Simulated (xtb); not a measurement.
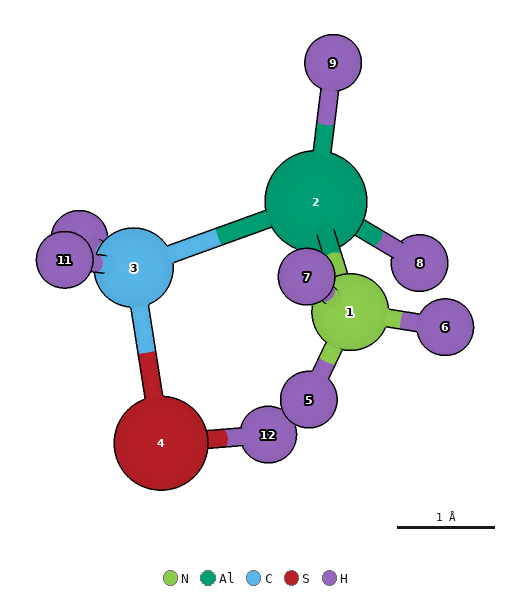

Fig. 1: The input geometry (ball-and-stick view, seen at a tilt; atoms are numbered from 1 in the order of the input). Sticks mark near contacts.

## Run report: CH$_{8}$AlNS, energy and gradient calculation

The run: energy and gradient calculation of CH$_{8}$AlNS. Method and program: GFN1-xTB (xtb 6.7.1).

The geometry comes from this level: GFN2-xTB.

Input file (geom.xyz):
```
12

N     -0.98678     1.15764    -0.46171
Al    -0.25192     0.02794     1.08946
C      1.42345    -0.59630     0.12108
S      0.70647    -1.41555    -1.37033
H     -0.78294     0.59684    -1.29655
H     -1.98904     1.33044    -0.43038
H     -0.51281     2.05386    -0.55969
H     -1.38440    -1.05206     1.14712
H     -0.10196     1.07929     2.21410
H      2.09655    -1.33177     0.57671
H      2.07827     0.17805    -0.29668
H     -0.29489    -2.02839    -0.73315
```

Launch command:
```bash
xtb geom.xyz --json --grad --gfn 1 > run.log
```

The program's output:
```
* xtb version 6.7.1
   ID    Z sym.   atoms
    1    7 N      1
    2   13 Al     2
    3    6 C      3
    4   16 S      4
    5    1 H      5-12

           -------------------------------------------------
          |                Calculation Setup                |
           -------------------------------------------------

          program call               : xtb geom.xyz --json --grad --gfn 1
          coordinate file            : geom.xyz
          omp threads                :                     1

molecular fragmentation (1/2 indicates fragments):
111111112112
# atoms in fragment 1/2:    10     2
 fragment masses (1/2) :       91.11        2.02
CMA distance (Bohr)    :   1.985
constraining FC (au)   :  0.0500

           -------------------------------------------------
          |                 G F N 1 - x T B                 |
           -------------------------------------------------

      * Hamiltonian:
        H0-scaling (s, p, d)           1.850000    2.250000    2.000000
        zeta-weighting                 0.000000
      * Dispersion:
        s8                             2.400000
        a1                             0.630000
        a2                             5.000000
        s9                             0.000000
      * Repulsion:
        kExp                           1.500000
        rExp                           1.000000
      * Coulomb:
        alpha                          2.000000
        third order                    atomic
        anisotropic                    false
      * Halogen bond correction:
        rad-scale                      1.300000
        damping                        0.440000

          ...................................................
          :                      SETUP                      :
          :.................................................:
          :  # basis functions                  44          :
          :  # atomic orbitals                  42          :
          :  # shells                           26          :
          :  # electrons                        26          :
          :  # halogen bonds                     0          :
          :  max. iterations                   250          :
          :  Hamiltonian                  GFN1-xTB          :
          :  restarted?                      false          :
          :  GBSA solvation                  false          :
          :  PC potential                    false          :
          :  electronic temp.          300.0000000     K    :
          :  accuracy                    1.0000000          :
          :  -> integral cutoff          0.2500000E+02      :
          :  -> integral neglect         0.1000000E-07      :
          :  -> SCF convergence          0.1000000E-05 Eh   :
          :  -> wf. convergence          0.2000000E-04 e    :
          :  Broyden damping             0.4000000          :
          :  net charge                          0          :
          :  unpaired electrons                  0          :
          ...................................................

 iter      E             dE          RMSdq      gap      omega  full diag
   1    -14.6853233 -0.146853E+02  0.578E+00    5.19       0.0  T
   2    -14.7340772 -0.487539E-01  0.337E+00    5.52       1.0  T
   3    -14.7360533 -0.197604E-02  0.806E-01    5.30       1.0  T
   4    -14.7364209 -0.367643E-03  0.102E-01    5.35       1.0  T
   5    -14.7364794 -0.585257E-04  0.229E-02    5.39       1.3  T
   6    -14.7364807 -0.124384E-05  0.742E-03    5.40       3.9  T
   7    -14.7364808 -0.151971E-06  0.396E-04    5.40      72.8  T
   8    -14.7364808 -0.939188E-09  0.761E-05    5.40     379.5  T
   9    -14.7364808 -0.282050E-10  0.160E-05    5.40    1803.5  T

   *** convergence criteria satisfied after 9 iterations ***

         #    Occupation            Energy/Eh            Energy/eV
      -------------------------------------------------------------
         1        2.0000           -0.8421649             -22.9165
       ...           ...                  ...                  ...
         7        2.0000           -0.5153877             -14.0244
         8        2.0000           -0.4801833             -13.0665
         9        2.0000           -0.4676898             -12.7265
        10        2.0000           -0.4649570             -12.6521
        11        2.0000           -0.4217232             -11.4757
        12        2.0000           -0.4085854             -11.1182
        13        2.0000           -0.3690531             -10.0424 (HOMO)
        14                         -0.1706250              -4.6429 (LUMO)
        15                         -0.1622226              -4.4143
        16                         -0.1361297              -3.7043
        17                         -0.1260215              -3.4292
        18                         -0.1140124              -3.1024
       ...                                ...                  ...
        42                          1.1367688              30.9331
      -------------------------------------------------------------
                  HL-Gap            0.1984281 Eh            5.3995 eV
             Fermi-level           -0.2698391 Eh           -7.3427 eV

 SCC (total)                   0 d,  0 h,  0 min,  0.006 sec
 SCC setup                      ...        0 min,  0.000 sec (  0.975%)
 Dispersion                     ...        0 min,  0.000 sec (  0.505%)
 classical contributions        ...        0 min,  0.000 sec (  0.220%)
 integral evaluation            ...        0 min,  0.002 sec ( 25.544%)
 iterations                     ...        0 min,  0.002 sec ( 27.243%)
 molecular gradient             ...        0 min,  0.003 sec ( 44.277%)
 printout                       ...        0 min,  0.000 sec (  1.120%)

         :::::::::::::::::::::::::::::::::::::::::::::::::::::
         ::                     SUMMARY                     ::
         :::::::::::::::::::::::::::::::::::::::::::::::::::::
         :: total energy             -14.627292035601 Eh    ::
         :: gradient norm              0.021978323794 Eh/a0 ::
         :: HOMO-LUMO gap              5.399503557748 eV    ::
         ::.................................................::
         :: SCC energy               -14.736480831968 Eh    ::
         :: -> electrostatic           0.026020961650 Eh    ::
         :: repulsion energy           0.113527767941 Eh    ::
         :: dispersion energy         -0.004338971574 Eh    ::
         :: halogen bond corr.         0.000000000000 Eh    ::
         :: add. restraining           0.000000000000 Eh    ::
         :: total charge               0.000000000000 e     ::
         :::::::::::::::::::::::::::::::::::::::::::::::::::::

           -------------------------------------------------
          |                Property Printout                |
           -------------------------------------------------

    * Orbital Energies and Occupations

         #    Occupation            Energy/Eh            Energy/eV
      -------------------------------------------------------------
         1        2.0000           -0.8421649             -22.9165
         2        2.0000           -0.8006309             -21.7863
         3        2.0000           -0.5904788             -16.0677
         4        2.0000           -0.5870185             -15.9736
         5        2.0000           -0.5831311             -15.8678
         6        2.0000           -0.5271202             -14.3437
         7        2.0000           -0.5153877             -14.0244
         8        2.0000           -0.4801833             -13.0665
         9        2.0000           -0.4676898             -12.7265
        10        2.0000           -0.4649570             -12.6521
        11        2.0000           -0.4217232             -11.4757
        12        2.0000           -0.4085854             -11.1182
        13        2.0000           -0.3690531             -10.0424 (HOMO)
        14                         -0.1706250              -4.6429 (LUMO)
        15                         -0.1622226              -4.4143
        16                         -0.1361297              -3.7043
        17                         -0.1260215              -3.4292
        18                         -0.1140124              -3.1024
        19                         -0.0939212              -2.5557
        20                         -0.0745398              -2.0283
        21                         -0.0658790              -1.7927
        22                         -0.0363489              -0.9891
        23                         -0.0301196              -0.8196
        24                         -0.0133041              -0.3620
       ...                                ...                  ...
        42                          1.1367688              30.9331
      -------------------------------------------------------------
                  HL-Gap            0.1984281 Eh            5.3995 eV
             Fermi-level           -0.2698391 Eh           -7.3427 eV

  Mulliken/CM5 charges         n(s)   n(p)   n(d)
     1N    -0.42705 -0.99853   1.451  3.976  0.000
     2Al    0.27205  0.08214   1.223  1.258  0.247
     3C    -0.14939 -0.21022   1.053  3.096  0.000
     4S    -0.18274 -0.26951   1.909  4.274 -0.000
     5H     0.20697  0.39502   0.793  0.000  0.000
     6H     0.21878  0.40437   0.781  0.000  0.000
     7H     0.21971  0.40537   0.780  0.000  0.000
     8H    -0.16999 -0.08961   1.170  0.000  0.000
     9H    -0.16172 -0.07846   1.162  0.000  0.000
    10H     0.02308  0.07904   0.977  0.000  0.000
    11H     0.02369  0.08115   0.976  0.000  0.000
    12H     0.12660  0.19924   0.873  0.000  0.000

Wiberg/Mayer (AO) data.
largest (>0.10) Wiberg bond orders for each atom

 ---------------------------------------------------------------------------
     #   Z sym  total        # sym  WBO       # sym  WBO       # sym  WBO
 ---------------------------------------------------------------------------
     1   7 N    3.250 --     6 H    0.937     7 H    0.936     5 H    0.915
                             2 Al   0.417
     2  13 Al   3.232 --     8 H    0.849     9 H    0.847     3 C    0.830
                             1 N    0.417     4 S    0.158
     3   6 C    3.823 --     4 S    0.963    10 H    0.962    11 H    0.950
                             2 Al   0.830
     4  16 S    2.177 --     3 C    0.963    12 H    0.939     2 Al   0.158
     5   1 H    1.001 --     1 N    0.915
     6   1 H    0.956 --     1 N    0.937
     7   1 H    0.955 --     1 N    0.936
     8   1 H    0.971 --     2 Al   0.849
     9   1 H    0.975 --     2 Al   0.847
    10   1 H    1.014 --     3 C    0.962
    11   1 H    1.005 --     3 C    0.950
    12   1 H    0.999 --     4 S    0.939
 ---------------------------------------------------------------------------

Topologies differ in total number of bonds
Writing topology from bond orders to xtbtopo.mol

 dipole moment from electron density (au)
     X       Y       Z
  -0.8251   1.2390  -1.2695  total (Debye):    4.973

           -------------------------------------------------
          | TOTAL ENERGY              -14.627292035601 Eh   |
          | GRADIENT NORM               0.021978323794 Eh/α |
          | HOMO-LUMO GAP               5.399503557748 eV   |
           -------------------------------------------------

------------------------------------------------------------------------
------------------------------------------------------------------------
 total:
 *  cpu-time:     0 d,  0 h,  0 min,  0.011 sec
 * ratio c/w:     0.999 speedup
 SCF:
 *  cpu-time:     0 d,  0 h,  0 min,  0.006 sec
 * ratio c/w:     1.000 speedup
```

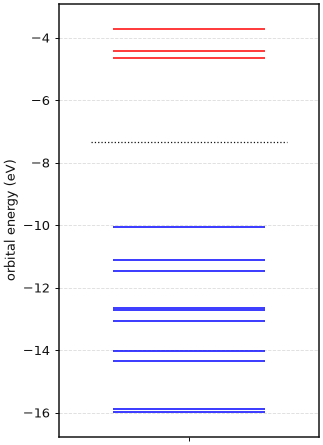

Fig. 2: Orbital energies near the frontier; the dotted line parts filled from empty levels, and levels within 0.02 eV of each other stand side by side. Highest filled −10.04 eV, lowest empty −4.64 eV, 5.40 eV apart.

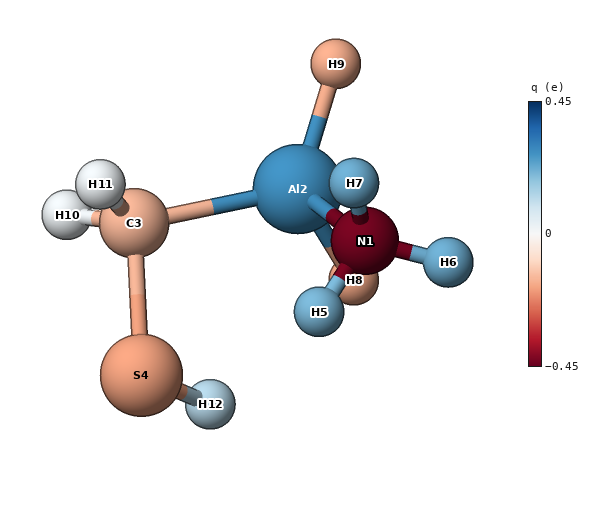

Fig. 3: Mulliken charges, as the colour of each atom (ball-and-stick view, seen at a tilt; atoms are numbered from 1 in the order of the input). By element: N −0.43, Al +0.27, C −0.15, S −0.18 and H −0.17 to +0.22 e.

Results in brief:

- outcome: converged
- electrons treated: 26
- total energy: −14.627292 hartree
- dispersion energy: −0.004339 hartree
- basis functions: 44
- largest force: 0.677 eV/Å
- HOMO: −10.04 eV
- LUMO: −4.64 eV
- dipole moment: 4.97 D
- hardware: 1 thread of AMD EPYC (Zen 5), 16 GiB of memory available, shared host
- peak memory: 0.071 GiB
